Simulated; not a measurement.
**Run report: Sc, single-point calculation**

System: Sc (P6₃/mmc, 2 atoms in the cell).
Method: DFT, PBE, all-electron LAPW, scalar-relativistic, no spin polarisation.

Figures and captions count atoms from 1; the log counts them from 0 in places.

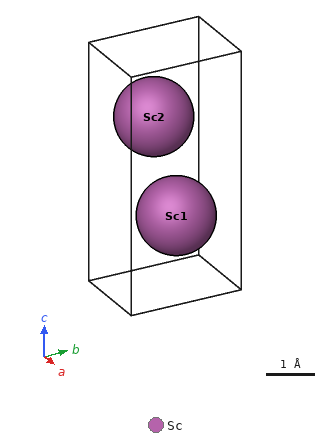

*The input geometry (spheres-only view of the cell of the calculation, seen slightly off an axis; atoms are numbered from 1 in the order of the input).*

### Input
```yaml
crystal:
  lattice:
    - [3.3196090443, 0.0, 0.0]
    - [-1.6598045221, 2.874865763, 0.0]
    - [0.0, 0.0, 5.1653154883]
  atoms:
    - { symbol: Sc, position: [0.3333333333, 0.6666666667, 0.25] }
    - { symbol: Sc, position: [0.6666666667, 0.3333333333, 0.75] }
kpoints:
  mp_grid: { grid: [18, 18, 10] }
scf:
  occupations: { method: fermi_dirac, width: 0.05 }
hamiltonian:
  xc: pbe
  pseudopotentials: { kind: all_electron, lapw: { basis_error: 0.0005 } }
output:
  forces: true
  stress: true
  eigenvalues: true
```

Machine: 1 thread of Arm Neoverse V2, 24 GiB of memory available, shared host.

Run as:
```bash
dft run input.yaml --threads 1 --pin off --max-ram 3072MiB --backend cpu --events-out ev --progress --plain --runs-dir out
```

### What the program printed
```
LAPW: plane waves up to 6.963 Å⁻¹, error target 5.0e-4 eV per atom; small_component_spin mean_spin; Sc in spheres of 1.608 Å, 11 of its electrons in bands, Dirac shells [] (how accurate: hamiltonian.pseudopotentials.lapw.basis_error, Limitations)
Engine: dft, aarch64-unknown-linux-gnu
Pseudopotentials: kind: all_electron
Pseudopotential: Sc, LAPW, valence charge 11, lapw/all_electron/scalar/gaussian/Sc, Koelling and Harmon's equation, gaussian nucleus
Functional definition: PBE
  parameter kappa = 0.804
  parameter beta = 0.06672455060314922
  exchange = pbe_x(kappa = kappa, mu = beta*pi^2/3)
  correlation = pbe_c(beta = beta)
Crystal: 2 atoms, lattice volume = 49.295 Å³
Basis set: ecut = 184.70069814880657 eV, 287 PW (Γ), exchange–correlation at level 2
Bands: 15, of which v1, the nominal top of the filled ones, is band 11 counted from 1 (10 counted from 0)
Symmetry: 24 space group operations
Space group: P63/mmc (ITA 194), of the structure as read, at distance tolerance 3.7e-5 Å
k-points: 222 of 3240
Non-local potential: Sc, projectors of the file, none
Initial density: superposition of atomic densities (chi_scale 0.1, normalization cell)
Initial wavefunctions: plane waves of lowest kinetic energy (no species holds an atomic orbital)
Functional: x = pbe(κ = 0.804, μ = 0.2195149727645171), c = pbe(β = 0.06672455060314922)
iter 1 solved again at ethr=3.11e-4 eV; its pass at ethr=1.00e-1 eV (dr2=6.84e-2 eV) is discarded
SCF iter   1: F=—  HF=-41591.215332 eV  |F-HF|=—  |Δ(HF+E_count)|=         —  Δρ=1.23e-2  dr2=6.91e-2  ethr=3.11e-4  ⟨swp⟩=2.9  Hψ=24550  notcnv=0
preconditioner: auto → none  [metal: Δε(μ)=0.000 eV  Ē_g=2.645 eV  σ=0.050 eV  W_gap=0.00  n_scr=8 (ndim 8)  ℏωp=13.0 eV  f_vac=0.000  D(μ)=4.13/eV (n_scr^D=42)  sad-step TF]
SCF iter   2: F=—  HF=-41591.121546 eV  |F-HF|=—  |Δ(HF+E_count)|=   9.38e-2  Δρ=6.02e-3  dr2=1.88e-2  ethr=3.11e-4  ⟨swp⟩=2.9  Hψ=12209  notcnv=0
SCF iter   3: F=—  HF=-41591.122881 eV  |F-HF|=—  |Δ(HF+E_count)|=         —  Δρ=2.93e-3  dr2=4.43e-3  ethr=8.55e-5  ⟨swp⟩=2.0  Hψ=10813  notcnv=0
the basis was enlarged: its passes take 53.8 KiB over the memory plan, 1 of 1 planned eigensolver slots
iter 4 solved again at ethr=2.62e-8 eV; its pass at ethr=2.01e-5 eV (dr2=5.77e-6 eV) is discarded
SCF iter   4: F=—  HF=-41591.123647 eV  |F-HF|=—  |Δ(HF+E_count)|=   7.67e-4  Δρ=1.04e-4  dr2=5.81e-6  ethr=2.62e-8  ⟨swp⟩=3.0  Hψ=18244  notcnv=0
SCF iter   5: F=-41591.123646 eV  HF=-41591.123646 eV  |F-HF|=1.39e-8  |Δ(HF+E_count)|=   9.59e-7  Δρ=1.21e-5  dr2=7.68e-8  ethr=2.62e-8  ⟨swp⟩=3.0  Hψ=11636  notcnv=0
SCF 1 converged in 5 iterations: F = -41591.123646 eV  dr2 = 7.68e-8
SCF converged after 5 iterations
Free energy (F): -41591.123646 eV
Harris-Foulkes:  -41591.123646 eV  (|F-HF|=1.39e-8)
Internal energy: -41591.089600 eV  (E = F + TS)
E sigma→0 (E₀):  -41591.106623 eV
Entropy (-TS):   -0.034047 eV (-17.023 meV/atom)
Fermi energy:    9.564865 eV
--- Per-component energies (eV) ---
  E_band       = -330.716274
  E_kinetic    = 41953.337507
  E_xc         = -2126.816792
  E_electrostatic = -81417.610315  (all electrons and nuclei)
  E_smearing   = -0.034047  (= −TS)
  E_closure    = 0.000000  (closes the sum)
  E_atoms      = -41581.987588  (free atoms, spherical and without spin; not in F)
  Σ components = -41591.123646   (vs F -41591.123646, Δ=0.00e0)
  Basis errors (estimates in eV, not in F): energy 5.4e-5 per atom: plane waves 3.4e-5 (1.7e-5 summed), levels above the bands 8.6e-18, relativity 4.3e-9, radial functions 1.9e-5, core shells 5.9e-9; eigenvalues (radial functions only) 3.4e-7; not estimated: angular momenta, meshes, grids; target (lapw.basis_error) 5.0e-4; muffin-tin radii Sc 1.608 Å
--- Forces (eV/Å), atoms counted from 1 ---
  atom   1  Sc    -0.00000000     0.00000000     0.00000000
  atom   2  Sc     0.00000000    -0.00000000     0.00000000
  max |Σ_I F_I| component: 9.25e-17 eV/Å
--- Stress (GPa, compression-positive) ---
        0.003314       0.000000       0.000000
       -0.000000       0.003314       0.000000
        0.000000       0.000000       0.001668
  P = ⅓ Tr σ = 0.0028 GPa (0.028 kbar)
--- Band table (eV; the first three rows and the last of 222) ---
  k-point 0: bands = ["-39.8526", "-39.7814", "-18.6774", "-18.3369", "-18.3369", "-18.2699", "-18.2699", "-18.2410", "4.4438", "7.9364", "10.1817", "11.1565", "11.1565", "11.4219", "11.6070"]
  k-point 1: bands = ["-39.8509", "-39.7832", "-18.6671", "-18.3352", "-18.3352", "-18.2715", "-18.2715", "-18.2520", "4.5117", "7.8410", "10.1510", "11.1178", "11.1178", "11.3760", "11.5634"]
  k-point 2: bands = ["-39.8459", "-39.7883", "-18.6371", "-18.3305", "-18.3305", "-18.2841", "-18.2763", "-18.2763", "4.7127", "7.5517", "10.1191", "11.0489", "11.0489", "11.2439", "11.4513"]
  k-point 221: bands = ["-39.7811", "-39.7811", "-18.5868", "-18.5868", "-18.4808", "-18.4808", "-18.3141", "-18.3141", "9.1584", "9.1584", "9.4352", "9.4352", "9.8277", "9.8277", "11.9571"]
```

### Summary

- outcome: converged
- space group (tolerance 0.01 Å): P6₃/mmc (194)
- electrons in bands (core shells apart): 22
- free energy: −41591.1236 eV
- Fermi energy: 9.565 eV
- pressure: 0.00 GPa
- largest force (length of the vector): under 0.001 eV/Å
- wall time: 20 s
- peak memory: 0.47 GiB
